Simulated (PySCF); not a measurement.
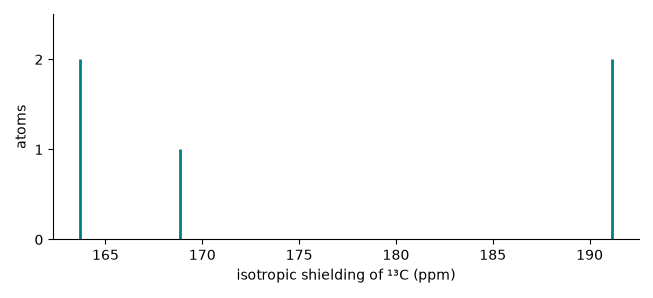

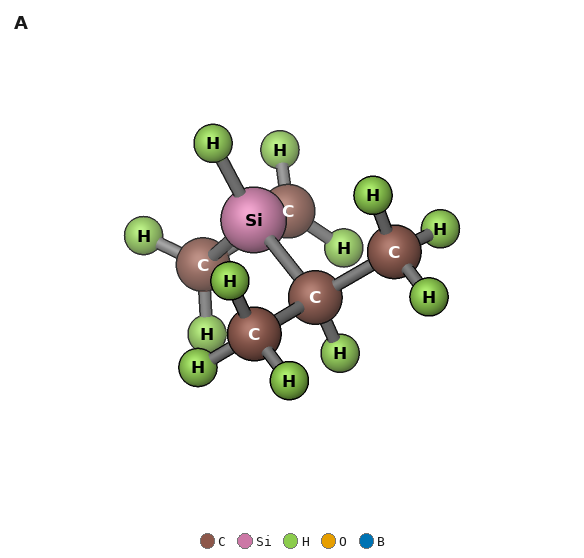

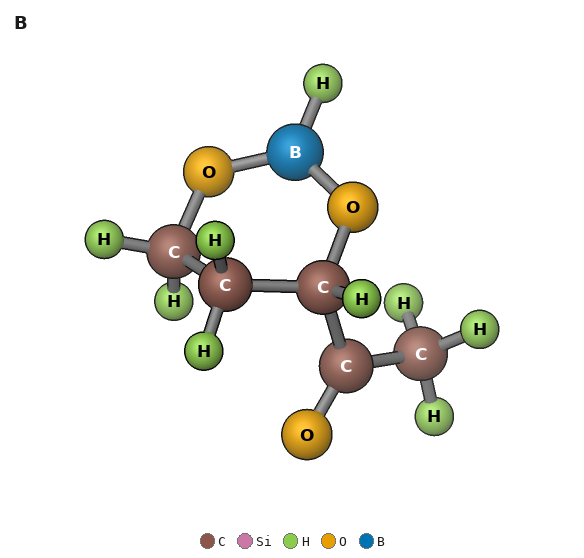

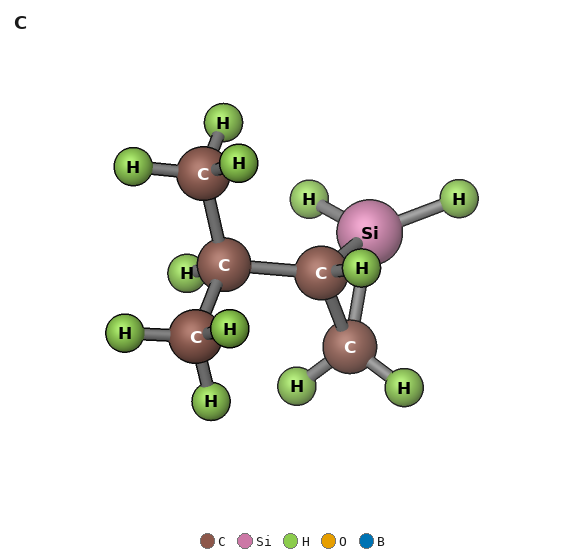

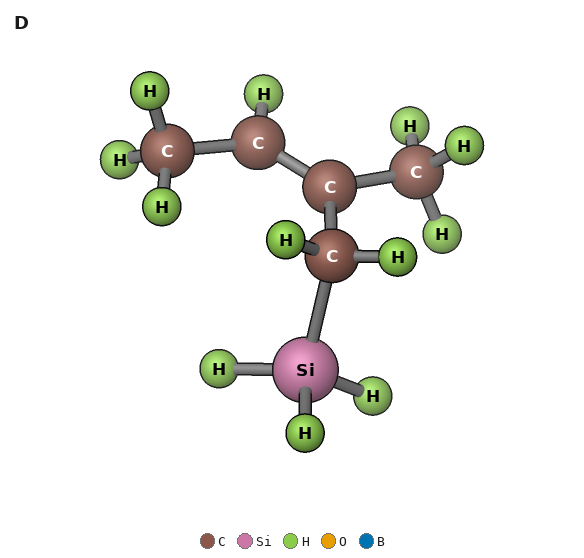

The sticks are computed shieldings of one of the molecules, for one fixed geometry (GFN2-xTB) with near-equal lines merged to their mean. Low shielding means a high chemical shift. Method: GIAO PBE0/pcSseg-1 NMR shielding, non-relativistic, gas phase (PySCF 2.14.0).

Question: Match the spectrum to a structure.

Answer: A, `CC(C)[SiH]1CC1`. Its 5 C atoms give lines at 163.7 (2 atoms), 168.8, 191.2 (2 atoms) ppm.

The geometry is semi-empirical. Around Si such bond lengths and angles can be off by a tenth of an ångström or more and by several degrees, and values that hang on the shape move with them.

Time and hardware: 4 timed runs behind this (PBE0/pcSseg-1 NMR shielding; inputs of 18 atoms) needed 42 to 61 s of wall time each, on one thread of Arm Neoverse N1. The hosts were shared with other jobs.
